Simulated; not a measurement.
# Y (model cell, started as body-centred cubic): following an unstable mode

Which phase does Y (model cell, started as body-centred cubic) fall into along its unstable mode, and how much energy does it gain?

Main program and level: unnamed code; DFT PBE, scalar-relativistic, plane waves, PAW; PAW set soft_1.

This is not the structure that Y takes at ambient pressure and room temperature (hexagonal, No. 194); it is a model or a phase of other conditions.

## (1) Set-up

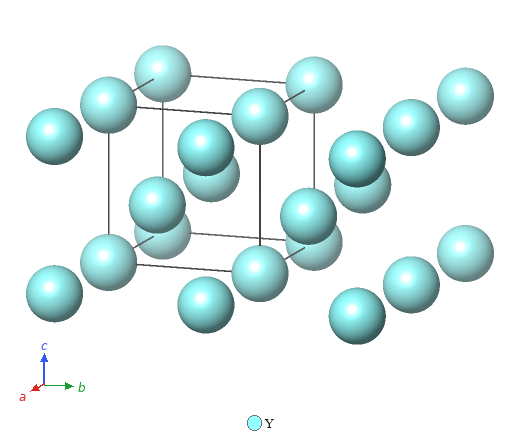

Start, viewed slightly off an axis; yttrium teal. 2×2×1 cells are drawn. This picture shows the conventional cell, with its axes. Some periodic images of atoms are drawn too.

## (2) Phonons on a q mesh

The cell comes from relaxations at this level that are not shown. Stability and thermal properties need the whole zone. Linear response on a 4×4×4 q mesh gives force constants as far as a supercell of that size would.

input.yaml

```yaml
crystal:
  lattice:
    - [-2.0199948569, 2.0199948569, 2.0199948569]
    - [2.0199948569, -2.0199948569, 2.0199948569]
    - [2.0199948569, 2.0199948569, -2.0199948569]
  atoms:
    - { symbol: "Y", position: [0.0, 0.0, 0.0] }
kpoints:
  mp_grid: { grid: [16, 16, 16] }
hamiltonian:
  xc: pbe
  pseudopotentials: { kind: paw, paw: { folder: soft_1 } }
scf:
  occupations: { method: methfessel_paxton, width: 0.2 }
output:
  eigenvalues: true
phonons:
  method: dfpt
  qmesh: [4, 4, 4]
  temperatures: { t_max: 1000, t_step: 50 }
  qpath:
    path:
      - [[0.0, 0.0, 0.0], [0.5, -0.5, 0.5], [0.0, 0.0, 0.5], [0.0, 0.0, 0.0], [0.25, 0.25, 0.25], [0.5, -0.5, 0.5]]
      - [[0.25, 0.25, 0.25], [0.0, 0.0, 0.5]]
    npoints: 10
```

Run with:

```
$ dft run input.yaml --threads 8 --pin off --max-ram 16384MiB --backend cpu --events-out ev --progress --plain --runs-dir out
```

Numbers of over 12 decimals in the logs are rounded to 6 here.

The program printed:

```text
Engine: dft, aarch64-unknown-linux-gnu
Pseudopotentials: kind: paw
Pseudopotential: Y, paw, valence charge 11, recommended cutoff 420 eV (normal), soft_1/Y.paw
Functional definition: PBE
  parameter kappa = 0.804
  parameter beta = 0.066725
  exchange = pbe_x(kappa = kappa, mu = beta*pi^2/3)
  correlation = pbe_c(beta = beta)
Crystal: 1 atoms, lattice volume = 32.969 Å³
Basis set: ecut = 420 eV, 627 PW (Γ), exchange–correlation on 48×48×48 points (8 copies of the dense FFT grid, shifted against one another)
Bands: 10, of which v1, the nominal top of the filled ones, is band 6 counted from 1 (5 counted from 0)
Symmetry: 48 space group operations
k-points: 145 of 4096
Non-local potential: Y, projectors of the file, l = 0: 3, l = 1: 2, l = 2: 2, l = 3: 1
PAW form: soft (Blöchl's): semilocal exchange-correlation on the pseudo side does not see the compensation charge
PAW one-centre angular grid: Y, 590 points (default); XC on 64 Gauss nodes
Initial density: superposition of atomic densities (chi_scale 0.1, normalization cell)
Initial wavefunctions: pseudopotential atomic-orbital guess
Functional: x = pbe(κ = 0.804, μ = 0.219515), c = pbe(β = 0.066725)
SCF iter   1: F=—  HF=-3848.596222 eV  |F-HF|=—  |Δ(HF+E_count)|=         —  Δρ=1.54e-2  dr2=1.18e-1  ethr=3.10e-3  ⟨swp⟩=4.9  Hψ=8110  notcnv=0
preconditioner: auto → Kerker (q_TF=auto, 2.272 Å⁻¹)  [metal: Δε(μ)=0.014 eV  Ē_g=4.404 eV  σ=0.200 eV  W_gap=0.06  n_scr=12 (ndim 8)  ℏωp=11.2 eV  f_vac=0.000  D(μ)=2.66/eV (n_scr^D=42)]
SCF iter   2: F=—  HF=-3848.578613 eV  |F-HF|=—  |Δ(HF+E_count)|=   1.76e-2  S|Δr|=    0.00e0  Δρ=9.98e-3  dr2=4.99e-2  ethr=1.07e-3  ⟨swp⟩=1.0  Hψ=2610  notcnv=0
SCF iter   3: F=—  HF=-3848.567295 eV  |F-HF|=—  |Δ(HF+E_count)|=   1.13e-2  S|Δr|=    0.00e0  Δρ=1.42e-3  dr2=5.77e-4  ethr=4.53e-4  ⟨swp⟩=2.6  Hψ=2216  notcnv=0
SCF iter   4: F=—  HF=-3848.567341 eV  |F-HF|=—  |Δ(HF+E_count)|=   4.57e-5  S|Δr|=    0.00e0  Δρ=2.00e-4  dr2=9.93e-6  ethr=5.25e-6  ⟨swp⟩=1.4  Hψ=1559  notcnv=0
SCF iter   5: F=—  HF=-3848.567344 eV  |F-HF|=—  |Δ(HF+E_count)|=   3.34e-6  S|Δr|=    0.00e0  Δρ=4.44e-5  dr2=3.07e-7  ethr=9.03e-8  ⟨swp⟩=2.4  Hψ=2257  notcnv=0
SCF iter   6: F=—  HF=-3848.567345 eV  |F-HF|=—  |Δ(HF+E_count)|=   3.54e-7  S|Δr|=    0.00e0  Δρ=6.03e-6  dr2=6.34e-9  ethr=2.79e-9  ⟨swp⟩=2.1  Hψ=2070  notcnv=0
SCF iter   7: F=—  HF=-3848.567345 eV  |F-HF|=—  |Δ(HF+E_count)|=   6.24e-9  S|Δr|=    0.00e0  Δρ=1.17e-6  dr2=3.11e-10  ethr=5.76e-11  ⟨swp⟩=2.8  Hψ=2200  notcnv=0
SCF iter   8: F=-3848.567345 eV  HF=-3848.567345 eV  |F-HF|=1.82e-12  |Δ(HF+E_count)|=  2.20e-10  S|Δr|=    0.00e0  Δρ=1.33e-7  dr2=2.48e-12  ethr=1.00e-12  ⟨swp⟩=4.4  Hψ=6446  notcnv=0
SCF 1 converged in 8 iterations: F = -3848.567345 eV  dr2 = 2.48e-12
  greatest PAW one-centre occupation: 0.993 electrons in one spin orbital (limit 2), on the Y atom at site 0 (counted from 0), in its partial waves of l = 0
NSCF: frozen V_eff on 145 k-points
NSCF: frozen V_eff on 349 k-points
DFPT response loops at q = (0, 0, 0) (fractional): preconditioner auto → Kerker (q_TF=auto, 2.272 Å⁻¹) (partly filled bands, converged f_vac=0.000); β = 1.00, the filter's whole step (`scf.mixing.beta` (0.50) is not read by the response loops under this deck's `scf.mixing.preconditioner`; to damp them name `kerker` or `kerker_dos`, under which they read `scf.mixing.beta`, and type it under 1.00, their step now; both keys bind the ground state too); Broyden in place of MSR1
NSCF: frozen V_eff on 4352 k-points
DFPT response loops at q = (0, 0, 0.25) (fractional): mixed as the last ones told, above
NSCF: frozen V_eff on 2196 k-points
DFPT response loops at q = (0, 0, -0.5) (fractional): mixed as the last ones told, above
NSCF: frozen V_eff on 8192 k-points
DFPT response loops at q = (0, 0.25, 0.25) (fractional): mixed as the last ones told, above
NSCF: frozen V_eff on 1178 k-points
DFPT response loops at q = (0.25, 0.25, 0.25) (fractional): mixed as the last ones told, above
NSCF: frozen V_eff on 2320 k-points
DFPT response loops at q = (0.25, 0.25, -0.25) (fractional): mixed as the last ones told, above
NSCF: frozen V_eff on 4352 k-points
DFPT response loops at q = (0.25, -0.5, -0.5) (fractional): mixed as the last ones told, above
NSCF: frozen V_eff on 698 k-points
DFPT response loops at q = (-0.5, -0.5, -0.5) (fractional): mixed as the last ones told, above
SCF converged after 8 iterations
Stability not checked: this state was not tested for a lower state beside it, because cold or Methfessel-Paxton smearing, or corrected tetrahedra, fill the levels in a way that the test cannot read (fill_not_monotonic; see scf.lower_state_search)
Free energy (F): -3848.567345 eV
Harris-Foulkes:  -3848.567345 eV  (|F-HF|=1.82e-12)
Internal energy: -3848.564847 eV  (E = F + TS)
E sigma→0 (E₀):  -3848.566720 eV
Entropy (-TS):   -0.002498 eV (-2.498 meV/atom)
Fermi energy:    9.476635 eV
--- Per-component energies (eV) ---
  E_band       = -122.123265
  E_kinetic    = 315.084967
  E_local      = -602.682876  (includes V_loc(G=0)·N_el)
  E_nonlocal   = 26.867854
  E_hartree    = 190.845298
  E_xc         = -178.274824
  E_vxc        = -204.997140  (∫ρ·V_xc dr)
  E_paw        = -2815.645339  (= ΣΔE_a)
  E_vpaw       = -38.086691  (= ΣTr[D̂ρ^β])
  E_aug_tail   = 0.000022  (compensation charges beyond the density's cutoff)
  E_ewald      = -784.759950
  E_smearing   = -0.002498  (= −TS)
  E_closure    = 0.000000  (closes the sum)
  Σ components = -3848.567345   (vs F -3848.567345, Δ=0.00e0)
--- Band table (eV; the first three rows and the last of 145) ---
  k-point 0: bands = ["-33.3709", "-13.0806", "-13.0806", "-13.0806", "4.6982", "11.1273", "11.1273", "11.1273", "13.0330", "13.0330"]
  k-point 1: bands = ["-33.3684", "-13.1024", "-13.0874", "-13.0807", "4.7993", "11.0520", "11.0941", "11.2250", "12.9147", "13.0309"]
  k-point 2: bands = ["-33.3612", "-13.1640", "-13.1067", "-13.0810", "5.0930", "10.8498", "10.9542", "11.5148", "12.6995", "13.0332"]
  k-point 144: bands = ["-33.2557", "-13.4583", "-13.4583", "-13.4583", "8.0162", "8.0162", "14.7204", "14.7204", "14.7204", "14.8892"]
--- Phonons (Γ-DFPT): 1 representative perturbation + reference (Σ response iterations 3) ---
  ASR residual: 1.681e-5 → 0.000e0 eV/Å²; symmetrization residual: 2.494e-13 eV/Å²
  ASR residual per site (eV/Å²): 1.68e-5
  Γ frequencies (cm⁻¹): 0.00 0.00 0.00
--- Phonons (arbitrary-q DFPT): 8 irreducible q on the 4×4×4 mesh ---
  q = [0.0000, 0.0000, 0.0000] (star 1, of the zone-centre solve; hermiticity 5.44e-9, symmetrization 1.40e-8): 0.00 0.00 0.00
  q = [0.0000, 0.0000, 0.2500] (star 12, 2 solved perturbations in 3336 linear systems a pass and spin channel, the states on 2176 of 4096 k-point pairs; hermiticity 4.42e-7, symmetrization 2.21e-7): -42.92 56.89 88.42
  q = [0.0000, 0.0000, -0.5000] (star 6, 2 solved perturbations in 1719 linear systems a pass and spin channel, the states on 1098 of 4096 k-point pairs; hermiticity 2.73e-7, symmetrization 1.01e-7): -68.10 84.22 120.51
  q = [0.0000, 0.2500, 0.2500] (star 24, 2 solved perturbations in 6272 linear systems a pass and spin channel, the states on 4096 of 4096 k-point pairs; hermiticity 3.42e-6, symmetrization 1.03e-13): -57.09 89.20 119.73
  q = [0.2500, 0.2500, 0.2500] (star 2, 1 solved perturbation on 589 of 4096 k-point pairs; hermiticity 1.79e-8, symmetrization 8.97e-9): 94.89 94.89 94.89
  q = [0.2500, 0.2500, -0.2500] (star 6, 2 solved perturbations in 1808 linear systems a pass and spin channel, the states on 1160 of 4096 k-point pairs; hermiticity 3.63e-7, symmetrization 1.94e-7): 46.47 76.77 76.77
  q = [0.2500, -0.5000, -0.5000] (star 12, 2 solved perturbations in 3336 linear systems a pass and spin channel, the states on 2176 of 4096 k-point pairs; hermiticity 5.53e-9, symmetrization 6.35e-9): 62.22 106.74 132.97
  q = [-0.5000, -0.5000, -0.5000] (star 1, 1 solved perturbation on 349 of 4096 k-point pairs; hermiticity 2.45e-8, symmetrization 1.23e-8): 137.55 137.55 137.55
  sum rule: each row above includes the acoustic sum rule's correction from the zone centre's row sums; it moved no ω² by more than (0.23 cm⁻¹)²
  mesh force constants: q→R imaginary residual 0.00e0; ASR residual 1.681e-5 → 0.000e0 eV/Å²; symmetrization residual 1.332e-15 eV/Å²
  interpolated dispersion: 62 rows × 3 modes
  density of states and harmonic sums: on the 24×24×24 q-mesh, interpolated from the force constants of a 4×4×4 supercell (no non-analytic term)
  largest difference from the sums on the solved wave vectors: F 2.15e-3 eV, S 8.49e-6 and C_V 3.89e-6 eV/K
  zero-point energy: 0.012986 eV/cell   skipped modes (ω ≤ 0): 285, of them read as no rigid motion or as one in doubt: 282 (7.481e-1 modes/cell left out, lowest -68.10 cm⁻¹)   left out of the sums: 2.49e-1 of the cell's modes: C_V's classical limit lies that fraction below 3 k_B per atom; for a crystal, a wire or a layer, F and S can be off by more, and a phonons.interpolated_qmesh denser along its periods is the remedy for the sampling
```

The job ended after 64 s (8 threads of Arm Neoverse V1, shared host; peak memory 2.8 GiB).

Numbers from this step:

- volume per atom: 32.97 Å³
- gap on the k-mesh: 0 eV
- sum-rule residual before enforcement: 1.68e-5 eV/Å²
- lowest frequency on the path: -68.10 cm⁻¹
- highest frequency on the path or at a solved wavevector: 137.8 cm⁻¹
- lowest mode on the q mesh (acoustic modes at Γ apart): -68.1 cm⁻¹

Frequencies (cm⁻¹) solved at each irreducible wavevector; negative means imaginary. Frequencies by wavevector, by row:

| q in reciprocal lattice units | star | mode 1 | mode 2 | mode 3 |
| --- | --- | --- | --- | --- |
| 0 0 0 | 1 | 0 | 0 | 0 |
| 0 0 0.25 | 12 | -42.9 | 56.9 | 88.4 |
| 0 0 -0.5 | 6 | -68.1 | 84.2 | 120.5 |
| 0 0.25 0.25 | 24 | -57.1 | 89.2 | 119.7 |
| 0.25 0.25 0.25 | 2 | 94.9 | 94.9 | 94.9 |
| 0.25 0.25 -0.25 | 6 | 46.5 | 76.8 | 76.8 |
| 0.25 -0.5 -0.5 | 12 | 62.2 | 106.7 | 133 |
| -0.5 -0.5 -0.5 | 1 | 137.6 | 137.6 | 137.6 |

Interpolated from a 4×4×4 q mesh. The phonon branches at the labelled points (cm⁻¹):

| point | branch 1 | branch 2 | branch 3 |
| --- | --- | --- | --- |
| Γ | 0 | 0 | 0 |
| H | 138 | 138 | 138 |
| N | -68 | 84 | 120 |
| Γ | 0 | 0 | 0 |
| P | 95 | 95 | 95 |
| H | 138 | 138 | 138 |
| jump to P | 95 | 95 | 95 |
| N | -68 | 84 | 120 |

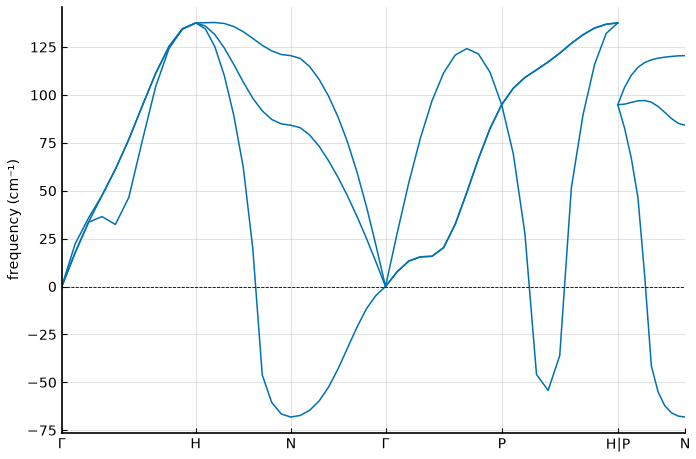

Phonon branches along the path.

Symmetry leaves 8 wavevectors to solve. The lowest mode among them, the acoustic zeros apart, lies at q = (0, 0, -0.5) and is imaginary, 68.1i cm⁻¹, so the energy falls along it.

## (3) The mode frozen in, largest atomic shift 0 Å

The mode followed lies at q = (0, 0, -0.5) with frequency 68.1i cm⁻¹, the softest among the wavevectors solved. At small amplitude the distorted cell has space group no. 63 by a symmetry search on the positions. The undistorted cell that holds it gives the zero of energy on the same k mesh.

System of this step: Y (model cell, started as body-centred cubic). Symmetry: Im-3m, No. 229, cubic system. Conventional cell: a = 4.040 Å, b = 4.040 Å, c = 4.040 Å, α = 90.00°, β = 90.00°, γ = 90.00°. Nearest to Y lie 8 Y at 3.50 Å.

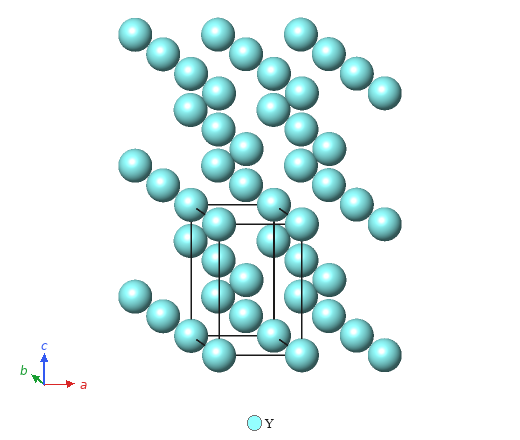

The cell of this step (yttrium light teal). 2×3×2 cells are drawn. Some periodic images of atoms are drawn too.

input.yaml, the sections that differ from step 2:

```yaml
crystal:
  lattice:
    - [-2.0199948569, 2.0199948569, 2.0199948569]
    - [2.0199948569, -2.0199948569, 2.0199948569]
    - [4.0399897138, 4.0399897138, 0.0]
  atoms:
    - { symbol: "Y", position: [0.0, 0.0, 0.0] }
    - { symbol: "Y", position: [0.5, 0.5, 0.5] }
kpoints:
  mp_grid: { grid: [12, 12, 8] }
output:
  forces: true
  stress: true
  eigenvalues: true
# hamiltonian, scf: as in step 2
# phonons: removed
```

The program printed:

```text
[...]
Crystal: 2 atoms, lattice volume = 65.939 Å³
Basis set: ecut = 420 eV, 1281 PW (Γ), exchange–correlation on 48×48×80 points (8 copies of the dense FFT grid, shifted against one another)
Bands: 15, of which v1, the nominal top of the filled ones, is band 11 counted from 1 (10 counted from 0)
Symmetry: 16 space group operations
[...]
k-points: 215 of 1152
[...]
--- Band table (eV; the first three rows and the last of 215) ---
  k-point 0: bands = [... 7 lower, -13.0801, 4.6982, 7.4923, 9.6475, 10.1938, 11.1268, 11.1273, 11.1276]
  k-point 1: bands = [... 7 lower, -13.0802, 4.7992, 7.4214, 9.6914, 10.0913, 11.0523, 11.0942, 11.2245]
  k-point 2: bands = [... 7 lower, -13.0805, 5.0930, 7.1657, 9.8201, 9.9564, 10.8501, 10.9541, 11.5144]
  k-point 214: bands = [... 7 lower, -13.2754, 8.4089, 8.4089, 8.8848, 8.8848, 11.1384, 11.1384, 11.4316]
[key lines of the parts left out:]
SCF converged after 6 iterations
Free energy (F): -7697.135056 eV
Fermi energy:    9.478753 eV
P = ⅓ Tr σ = -0.0012 GPa (-0.012 kbar)
```

Elapsed: 1.4 s, on 8 threads; peak memory 0.49 GiB.

This step gave:

```yaml
pressure: -0.001229 GPa
energy_from_the_undistorted_cell: 0 meV/atom
```

The run ends at a pressure of 0.00 GPa.

## (4) The mode frozen in, largest atomic shift 0.32 Å

The atoms are moved along the unstable eigenvector, the largest shift by 0.32 Å, with the cell fixed.

Edit input.yaml of step 3 so:

```diff
@@ -6,4 +6,4 @@
   atoms:
-    - { symbol: "Y", position: [0.0, 0.0, 0.0] }
-    - { symbol: "Y", position: [0.5, 0.5, 0.5] }
+    - { symbol: "Y", position: [-0.0560086005, 0.0560086005, 0.0] }
+    - { symbol: "Y", position: [0.5560086005, 0.4439913995, 0.5] }
 kpoints:
```

The program printed:

```text
[...]
Crystal: 2 atoms, lattice volume = 65.939 Å³
Basis set: ecut = 420 eV, 1281 PW (Γ), exchange–correlation on 48×48×80 points (8 copies of the dense FFT grid, shifted against one another)
Bands: 15, of which v1, the nominal top of the filled ones, is band 11 counted from 1 (10 counted from 0)
Symmetry: 8 space group operations
[...]
k-points: 215 of 1152
[...]
--- Band table (eV; the first three rows and the last of 215) ---
  k-point 0: bands = [... 7 lower, -13.0509, 4.6994, 7.4985, 9.7581, 10.2059, 10.8562, 11.3787, 11.5023]
  k-point 1: bands = [... 7 lower, -13.0529, 4.8009, 7.4270, 9.7674, 10.1079, 10.7757, 11.2910, 11.6228]
  k-point 2: bands = [... 7 lower, -13.0587, 5.0962, 7.1714, 9.8110, 9.9713, 10.5721, 11.0325, 11.9594]
  k-point 214: bands = [... 7 lower, -13.2094, 8.0539, 8.0539, 9.2778, 9.2778, 11.1587, 11.1587, 11.4172]
[key lines of the parts left out:]
SCF converged after 6 iterations
Free energy (F): -7697.215475 eV
Fermi energy:    9.396528 eV
P = ⅓ Tr σ = -0.0227 GPa (-0.227 kbar)
```

The job ended after 1.5 s (8 threads; peak memory 0.49 GiB).

This step gave:

```
pressure                         : -0.02268 GPa
energy from the undistorted cell : -39.95 meV/atom
```

The energy, extrapolated to zero smearing, is -39.95 meV/atom against the undistorted cell.

The run ends at a pressure of -0.02 GPa, with forces up to 0.014 eV/Å.

## (5) Energy along the mode, all amplitudes (two of the runs are shown above)

An imaginary frequency means negative curvature, so the energy should fall and then rise again as anharmonic terms take over.

This step gave:

```yaml
depth_at_the_lowest_point_sampled: 39.95 meV/atom
largest_atomic_shift_at_that_point: 0.32 Å
```

Table of energy from the parent by largest atomic shift:

| largest atomic shift (Å) | energy from the parent (meV/atom) |
| --- | --- |
| 0.000 | 0 |
| 0.040 | -1.14 |
| 0.080 | -4.78 |
| 0.140 | -14.7 |
| 0.220 | -30.2 |
| 0.320 | -39.9 |
| 0.450 | -25.6 |
| 0.600 | 35.8 |

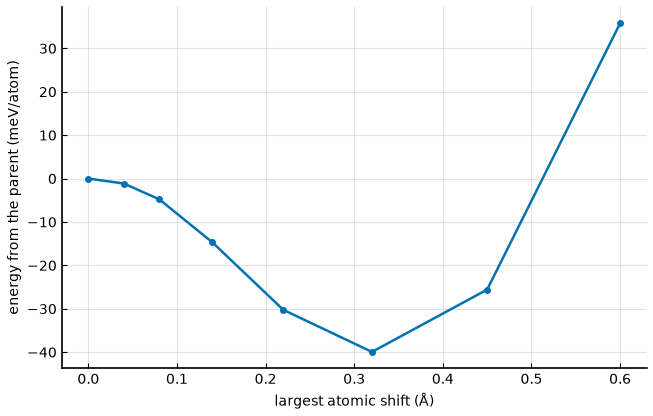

Energy from the parent, plotted against largest atomic shift.

Displacement at unit largest shift by atom:

| atom | x (Å) | y (Å) | z (Å) | size |
| --- | --- | --- | --- | --- |
| Y1 | 0.707 | -0.707 | 0.000 | 1.000 |
| Y2 | -0.707 | 0.707 | 0.000 | 1.000 |

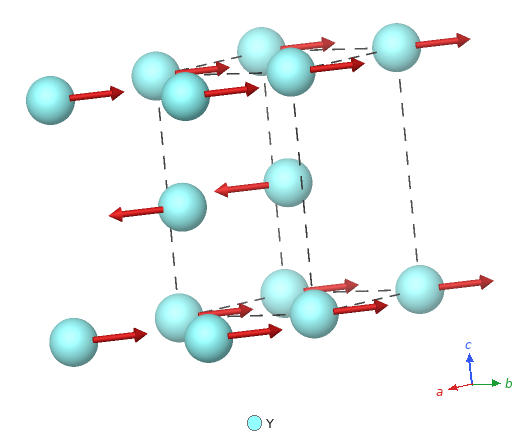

Displacement at unit largest shift as arrows, the longest 1.000 Å. 2×1×1 cells are drawn. Some periodic images of atoms are drawn too.

The lowest of the steps tried is at 0.32 Å, 39.9 meV/atom below the parent; the bottom of the well need not coincide with a step.

(Continued in part 2 of 2.)

[Logs are printed without paths, hosts, clocks, repeated set-up lines and the standing remarks that a program may print on its own settings, such as how far it seeks lower states.]

[Hosts, paths, dates, database ids (printed as entryN), source tags and the programs' standing remarks are cut or masked in the printed files.]
